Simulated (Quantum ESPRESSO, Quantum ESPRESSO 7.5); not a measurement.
**AlN/Al(1-x)Ga(x)N (10-10) interfaces, on the lattice of AlN: a series in the share x of Ga**

Wanted: a table for AlN/Al(1-x)Ga(x)N (10-10) interfaces, on the lattice of AlN against the share x of Ga, and what can be fitted to it.

Calculated with Quantum ESPRESSO 7.5; plane-wave DFT, LDA, GBRV ultrasoft pseudopotentials.

## Step 1: The starting structure

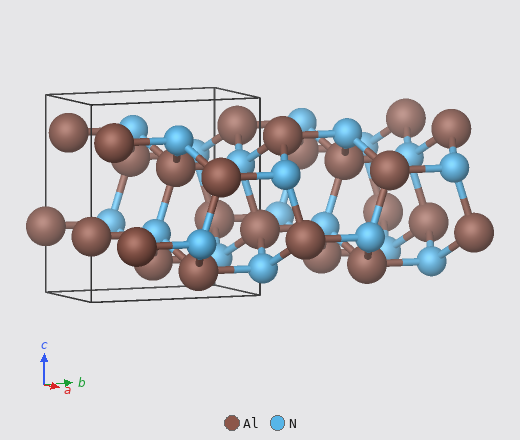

The cell as given, from the side, with the c axis up (aluminium brown, nitrogen blue). 2×2×1 cells are drawn. Some periodic images of atoms are drawn too.

Set-up: Each bulk cell keeps the common in-plane lattice and relaxes along the normal and in its atoms; the superlattice is stacked from these relaxed cells and held, so that both halves are the crystals whose edges are computed. Edges are hung on the mean electrostatic potential over one period in the middle of each half. Fermi-Dirac smearing of 0.002 Ry; edges are taken by band count, which loses its meaning where this level closes a crystal's gap. The alloys are ordered cells with 4 sites.

## Step 2: Relaxing cell and ions of the reference

The bulk crystal is relaxed in cell and atoms; the members are built on its lattice constants.

ref.vc.in reads:

```
&control
  prefix = 'ref.vc'
  outdir = './out'
  pseudo_dir = './pseudo'
  nstep = 40
  forc_conv_thr = 0.001
  calculation = 'vc-relax'
/
&system
  ibrav = 0
  nat = 8
  ntyp = 2
  ecutwfc = 48
  ecutrho = 240
  occupations = 'smearing'
  smearing = 'fd'
  degauss = 0.002
/
&electrons
  conv_thr = 1e-09
  mixing_beta = 0.4
  electron_maxstep = 120
/
&ions
/
&cell
  press_conv_thr = 0.3
/
ATOMIC_SPECIES
  Al  26.9815  al_lda_v1.uspp.F.UPF
  N   14.0070  n_lda_v1.2.uspp.F.UPF
CELL_PARAMETERS angstrom
  3.07366000000000 0.00000000000000 0.00000000000000
  0.00000000000000 4.92964000000000 0.00000000000000
  0.00000000000000 0.00000000000000 5.32373528519215
ATOMIC_POSITIONS crystal
  Al  0.500000000000 0.500000000000 0.166666666700
  N   0.500000000000 0.882000000000 0.166666666700
  Al  0.000000000000 0.000000000000 0.333333333300
  N   0.000000000000 0.382000000000 0.333333333300
  Al  0.000000000000 0.500000000000 0.666666666700
  N   0.000000000000 0.882000000000 0.666666666700
  Al  0.500000000000 0.000000000000 0.833333333300
  N   0.500000000000 0.382000000000 0.833333333300
K_POINTS automatic
  10 6 6 0 0 0
```

Launch:

```sh
$ OMP_NUM_THREADS=1 mpirun -n 4 pw.x -nk 4 -in ref.vc.in > ref.vc.out
```

The log of the run:

```text
Program PWSCF v.7.5 starts
[citation notice left out]

     Parallel version (MPI & OpenMP), running on       4 processor cores
     Number of MPI processes:                 4
     Threads/MPI process:                     1

     MPI processes distributed on     1 nodes
[...]
Current dimensions of program PWSCF are:
     Max number of different atomic species (ntypx) = 10
     Max number of k-points (npk) =  40000
     Max angular momentum in pseudopotentials (lmaxx) =  4
     Found identity + (  0.5000  0.0000 -0.5000) symmetry
     This is a supercell, fractional translations are disabled
     Message from routine setup:
     using ibrav=0 with symmetry is DISCOURAGED, use correct ibrav instead

     K-points division:     npool     =       4
     Subspace diagonalization in iterative solution of the eigenvalue problem:
     a serial algorithm will be used

     G-vector sticks info
     --------------------
     sticks:   dense  smooth     PW     G-vecs:    dense   smooth      PW
     Sum        1033     825    249                34185    24473    4081

     Using Slab Decomposition

     bravais-lattice index     =            0
     lattice parameter (alat)  =       5.8084  a.u.
     unit-cell volume          =     544.3573 (a.u.)^3
     number of atoms/cell      =            8
     number of atomic types    =            2
     number of electrons       =        32.00
     number of Kohn-Sham states=           20
     kinetic-energy cutoff     =      48.0000  Ry
     charge density cutoff     =     240.0000  Ry
     scf convergence threshold =      1.0E-09
     mixing beta               =       0.4000
     number of iterations used =            8  plain     mixing
     energy convergence thresh.=      1.0E-04
     force convergence thresh. =      1.0E-03
     press convergence thresh. =      3.0E-01
     Exchange-correlation= SLA  PZ   NOGX NOGC
                           (   1   1   0   0   0   0   0)
     nstep                     =           40

     celldm(1)=   5.808376  celldm(2)=   0.000000  celldm(3)=   0.000000
     celldm(4)=   0.000000  celldm(5)=   0.000000  celldm(6)=   0.000000

     crystal axes: (cart. coord. in units of alat)
               a(1) = (   1.000000   0.000000   0.000000 )
               a(2) = (   0.000000   1.603834   0.000000 )
               a(3) = (   0.000000   0.000000   1.732051 )

     reciprocal axes: (cart. coord. in units 2 pi/alat)
               b(1) = (  1.000000  0.000000  0.000000 )
               b(2) = (  0.000000  0.623506  0.000000 )
               b(3) = (  0.000000  0.000000  0.577350 )

     PseudoPot. # 1 for Al read from file:
     ./pseudo/al_lda_v1.uspp.F.UPF
     Pseudo is Ultrasoft + core correction, Zval =  3.0
     Generated by new atomic code, or converted to UPF format
     Using radial grid of  893 points,  3 beta functions with:
                l(1) =   0
                l(2) =   1
                l(3) =   2
     Q(r) pseudized with  8 coefficients,  rinner =    0.900   0.900   0.900
                                                       0.900   0.900

     PseudoPot. # 2 for N  read from file:
     ./pseudo/n_lda_v1.2.uspp.F.UPF
     Pseudo is Ultrasoft + core correction, Zval =  5.0
     Generated by new atomic code, or converted to UPF format
     Using radial grid of  729 points,  4 beta functions with:
                l(1) =   0
                l(2) =   0
                l(3) =   1
                l(4) =   1
     Q(r) pseudized with  8 coefficients,  rinner =    0.900   0.900   0.900

     atomic species   valence    mass     pseudopotential
     Al                3.00    26.98150     Al( 1.00)
     N                 5.00    14.00700     N ( 1.00)

      2 Sym. Ops. (no inversion) found

   Cartesian axes

     site n.     atom                  positions (alat units)
         1        Al     tau(   1) = (   0.5000000   0.8019169   0.2886751  )
         2        N      tau(   2) = (   0.5000000   1.4145815   0.2886751  )
         3        Al     tau(   3) = (   0.0000000   0.0000000   0.5773503  )
         4        N      tau(   4) = (   0.0000000   0.6126645   0.5773503  )
         5        Al     tau(   5) = (   0.0000000   0.8019169   1.1547005  )
         6        N      tau(   6) = (   0.0000000   1.4145815   1.1547005  )
         7        Al     tau(   7) = (   0.5000000   0.0000000   1.4433757  )
         8        N      tau(   8) = (   0.5000000   0.6126645   1.4433757  )

     number of k points=   120  Fermi-Dirac smearing, width (Ry)=  0.0020

     Number of k-points >= 100: set verbosity='high' to print them.

     Dense  grid:    34185 G-vectors     FFT dimensions: (  30,  45,  50)

     Smooth grid:    24473 G-vectors     FFT dimensions: (  25,  45,  45)

     Estimated max dynamical RAM per process >      64.26 MB

     Estimated total dynamical RAM >     231.99 MB

     Initial potential from superposition of free atoms

     starting charge      31.9912, renormalised to      32.0000
     Starting wfcs are   32 randomized atomic wfcs

     total cpu time spent up to now is        1.5 secs

     per-process dynamical memory:    57.8 Mb

     Self-consistent Calculation

     iteration #  1     ecut=    48.00 Ry     beta= 0.40
     Davidson diagonalization with overlap
     ethr =  1.00E-02,  avg # of iterations =  3.0

     total cpu time spent up to now is        3.9 secs

     total energy              =    -107.56946640 Ry
     estimated scf accuracy    <       2.47263361 Ry

     iteration #  2     ecut=    48.00 Ry     beta= 0.40
[...]
total energy              =    -108.09459612 Ry
     estimated scf accuracy    <       0.06022687 Ry

     iteration #  3     ecut=    48.00 Ry     beta= 0.40
[...]
total energy              =    -108.08977282 Ry
     estimated scf accuracy    <       0.02296870 Ry

     iteration #  4     ecut=    48.00 Ry     beta= 0.40
[...]
total energy              =    -108.09169635 Ry
     estimated scf accuracy    <       0.00530652 Ry

     iteration #  5     ecut=    48.00 Ry     beta= 0.40
[...]
total energy              =    -108.09198931 Ry
     estimated scf accuracy    <       0.00041368 Ry

     iteration #  6     ecut=    48.00 Ry     beta= 0.40
[...]
total energy              =    -108.09209644 Ry
     estimated scf accuracy    <       0.00000481 Ry

[...]
End of BFGS Geometry Optimization

     Final enthalpy           =    -108.0932576189 Ry

     File ./out/ref.vc.bfgs deleted, as requested
Begin final coordinates
     new unit-cell volume =    553.57259 a.u.^3 (    82.03100 Ang^3 )
     density =      3.31889 g/cm^3

CELL_PARAMETERS (angstrom)
   3.092416625   0.000000000   0.000000000
   0.000000000   4.952467700  -0.000001075
   0.000000000  -0.000001160   5.356219039

ATOMIC_POSITIONS (crystal)
Al               0.5000000000        0.5001149108        0.1666671891
N                0.5000000000        0.8818851290        0.1666668392
Al               0.0000000000        0.0001150370        0.3333326732
N                0.0000000000        0.3818849238        0.3333332987
Al               0.0000000000        0.5001149111        0.6666671880
N                0.0000000000        0.8818851287        0.6666668384
Al               0.5000000000        0.0001150361        0.8333326739
N                0.5000000000        0.3818849233        0.8333332996
End final coordinates

[...]
Final scf calculation at the relaxed structure.
     The G-vectors are recalculated for the final unit cell
     Results may differ from those at the preceding step.

     G-vector sticks info
     --------------------
     sticks:   dense  smooth     PW     G-vecs:    dense   smooth      PW
     Sum        1047     837    257                34659    24861    4149

     Using Slab Decomposition

     bravais-lattice index     =            0
     lattice parameter (alat)  =       5.8084  a.u.
     unit-cell volume          =     553.5726 (a.u.)^3
     number of atoms/cell      =            8
     number of atomic types    =            2
     number of electrons       =        32.00
     number of Kohn-Sham states=           20
     kinetic-energy cutoff     =      48.0000  Ry
     charge density cutoff     =     240.0000  Ry
     scf convergence threshold =      1.0E-11
     mixing beta               =       0.4000
     number of iterations used =            8  plain     mixing
     press convergence thresh. =      3.0E-01
     Exchange-correlation= SLA  PZ   NOGX NOGC
                           (   1   1   0   0   0   0   0)

     celldm(1)=   5.808376  celldm(2)=   0.000000  celldm(3)=   0.000000
     celldm(4)=   0.000000  celldm(5)=   0.000000  celldm(6)=   0.000000

     crystal axes: (cart. coord. in units of alat)
               a(1) = (   1.006102   0.000000   0.000000 )
               a(2) = (   0.000000   1.611261  -0.000000 )
               a(3) = (   0.000000  -0.000000   1.742619 )

     reciprocal axes: (cart. coord. in units 2 pi/alat)
               b(1) = (  0.993935 -0.000000 -0.000000 )
               b(2) = ( -0.000000  0.620632  0.000000 )
               b(3) = ( -0.000000  0.000000  0.573849 )

     PseudoPot. # 1 for Al read from file:
     ./pseudo/al_lda_v1.uspp.F.UPF
     Pseudo is Ultrasoft + core correction, Zval =  3.0
     Generated by new atomic code, or converted to UPF format
     Using radial grid of  893 points,  3 beta functions with:
                l(1) =   0
                l(2) =   1
                l(3) =   2
     Q(r) pseudized with  8 coefficients,  rinner =    0.900   0.900   0.900
                                                       0.900   0.900

     PseudoPot. # 2 for N  read from file:
     ./pseudo/n_lda_v1.2.uspp.F.UPF
     Pseudo is Ultrasoft + core correction, Zval =  5.0
     Generated by new atomic code, or converted to UPF format
     Using radial grid of  729 points,  4 beta functions with:
                l(1) =   0
                l(2) =   0
                l(3) =   1
                l(4) =   1
     Q(r) pseudized with  8 coefficients,  rinner =    0.900   0.900   0.900

     atomic species   valence    mass     pseudopotential
     Al                3.00    26.98150     Al( 1.00)
     N                 5.00    14.00700     N ( 1.00)

      2 Sym. Ops. (no inversion) found

   Cartesian axes

     site n.     atom                  positions (alat units)
         1        Al     tau(   1) = (   0.5030512   0.8058155   0.2904373  )
         2        N      tau(   2) = (   0.5030512   1.4209468   0.2904365  )
         3        Al     tau(   3) = (   0.0000000   0.0001852   0.5808719  )
         4        N      tau(   4) = (   0.0000000   0.6153161   0.5808729  )
         5        Al     tau(   5) = (   0.0000000   0.8058153   1.1617469  )
         6        N      tau(   6) = (   0.0000000   1.4209466   1.1617461  )
         7        Al     tau(   7) = (   0.5030512   0.0001850   1.4521815  )
         8        N      tau(   8) = (   0.5030512   0.6153159   1.4521825  )

     number of k points=   120  Fermi-Dirac smearing, width (Ry)=  0.0020

     Number of k-points >= 100: set verbosity='high' to print them.

     Dense  grid:    34659 G-vectors     FFT dimensions: (  30,  48,  50)

     Smooth grid:    24861 G-vectors     FFT dimensions: (  25,  45,  45)

     Estimated max dynamical RAM per process >      65.98 MB

     Estimated total dynamical RAM >     238.54 MB

     Initial potential from superposition of free atoms

     starting charge      31.9912, renormalised to      32.0000
     Starting wfcs are   32 randomized atomic wfcs

     total cpu time spent up to now is       70.5 secs

     per-process dynamical memory:    58.4 Mb

     Self-consistent Calculation

     iteration #  1     ecut=    48.00 Ry     beta= 0.40
     Davidson diagonalization with overlap
     ethr =  1.00E-06,  avg # of iterations = 12.9

     total cpu time spent up to now is       76.6 secs

     total energy              =    -107.58353100 Ry
     estimated scf accuracy    <       2.43324197 Ry

[...]
iteration # 14     ecut=    48.00 Ry     beta= 0.40
[...]
End of self-consistent calculation

     Number of k-points >= 100: set verbosity='high' to print the bands.

     the Fermi energy is     9.5634 ev

!    total energy              =    -108.09333071 Ry
     estimated scf accuracy    <          2.9E-12 Ry
     smearing contrib. (-TS)   =       0.00000000 Ry
     internal energy E=F+TS    =    -108.09333071 Ry

     The total energy is F=E-TS. E is the sum of the following terms:
     one-electron contribution =      -3.73579969 Ry
     hartree contribution      =      22.39721884 Ry
     xc contribution           =     -39.22757074 Ry
     ewald contribution        =     -87.52717911 Ry

     convergence has been achieved in  14 iterations

     Forces acting on atoms (cartesian axes, Ry/au):

     atom    1 type  1   force =     0.00000000    0.00005625    0.00000588
     atom    2 type  2   force =     0.00000000   -0.00005643   -0.00000067
     atom    3 type  1   force =     0.00000000    0.00005550   -0.00000479
     atom    4 type  2   force =     0.00000000   -0.00005533   -0.00000043
     atom    5 type  1   force =     0.00000000    0.00005625    0.00000589
     atom    6 type  2   force =     0.00000000   -0.00005642   -0.00000067
     atom    7 type  1   force =     0.00000000    0.00005551   -0.00000479
     atom    8 type  2   force =     0.00000000   -0.00005533   -0.00000043

     Total force =     0.000158     Total SCF correction =     0.000000

     Computing stress (Cartesian axis) and pressure

          total   stress  (Ry/bohr**3)                   (kbar)     P=       -0.19
  -0.00000193   0.00000000   0.00000000           -0.28        0.00        0.00
   0.00000000   0.00000003   0.00000001            0.00        0.00        0.00
   0.00000000   0.00000001  -0.00000193            0.00        0.00       -0.28

[...]
=------------------------------------------------------------------------------=
   JOB DONE.
=------------------------------------------------------------------------------=
```

The job ended after 1.8 min (4 MPI ranks of Arm Neoverse V2, shared host; peak memory 0.4 GiB; 7.3 min of CPU time).

The steps of the relaxation:

| step | energy less that of the first step (eV) | largest force (eV/Å) | volume (Å³) |
| --- | --- | --- | --- |
| 1 | 0.0000 | 0.0303 | 80.67 |
| 2 | -0.0156 | 0.0030 | 82.18 |
| 3 | -0.0158 | 0.0014 | 82.03 |
| 4 | -0.0168 | 0.0015 | 82.03 |

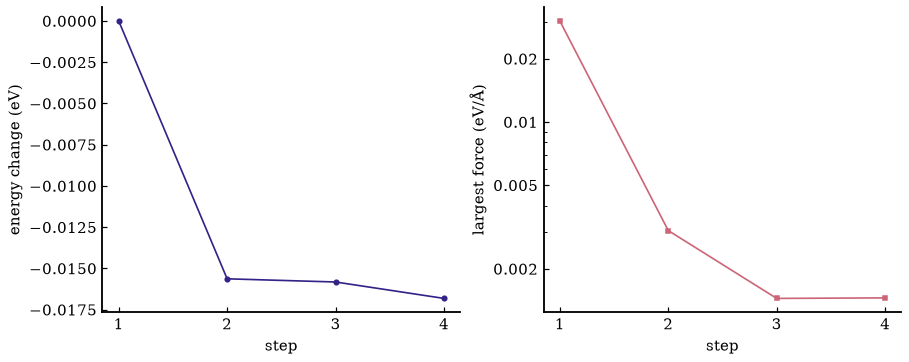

Energy and largest force along the relaxation.

| cell as run | before | after | change |
| --- | --- | --- | --- |
| a (Å) | 3.074 | 3.092 | +0.6 % |
| b (Å) | 4.930 | 4.952 | +0.5 % |
| c (Å) | 5.324 | 5.356 | +0.6 % |
| volume (Å³/atom) | 10.08 | 10.25 | +1.7 % |

Final coordinates:

```cif
data_structure
_symmetry_space_group_name_H-M 'P 1'
_symmetry_Int_Tables_number 1
_cell_length_a 3.0924
_cell_length_b 4.9525
_cell_length_c 5.3562
_cell_angle_alpha 90.000
_cell_angle_beta 90.000
_cell_angle_gamma 90.000
_cell_volume 82.03
loop_
_atom_site_label
_atom_site_type_symbol
_atom_site_fract_x
_atom_site_fract_y
_atom_site_fract_z
_atom_site_occupancy
Al1 Al 0.50000 0.50011 0.16667 1
N2 N 0.50000 0.88189 0.16667 1
Al3 Al 0.00000 0.00012 0.33333 1
N4 N 0.00000 0.38188 0.33333 1
Al5 Al 0.00000 0.50011 0.66667 1
N6 N 0.00000 0.88189 0.66667 1
Al7 Al 0.50000 0.00012 0.83333 1
N8 N 0.50000 0.38188 0.83333 1
```

 The last row is no step: it is a fresh SCF in the final cell with a new plane-wave basis, -1 meV from the row before.

Numbers from this step:

```
free energy  : -1470.6847 eV
Fermi energy : 9.563 eV
```

(Continued in part 2 of 9.)

[Logs are printed without paths, hosts, clocks, repeated set-up lines and the standing remarks that a program may print on its own settings, such as how far it seeks lower states.]

[Hosts, paths, dates, database ids (printed as entryN), source tags and the programs' standing remarks are cut or masked in the printed files.]

[Maps of the electrostatic potential energy from the unnamed code leave out the sawtooth potential of an applied field or a dipole correction, so their vacuum need not be flat; planar profiles and work functions include it.]
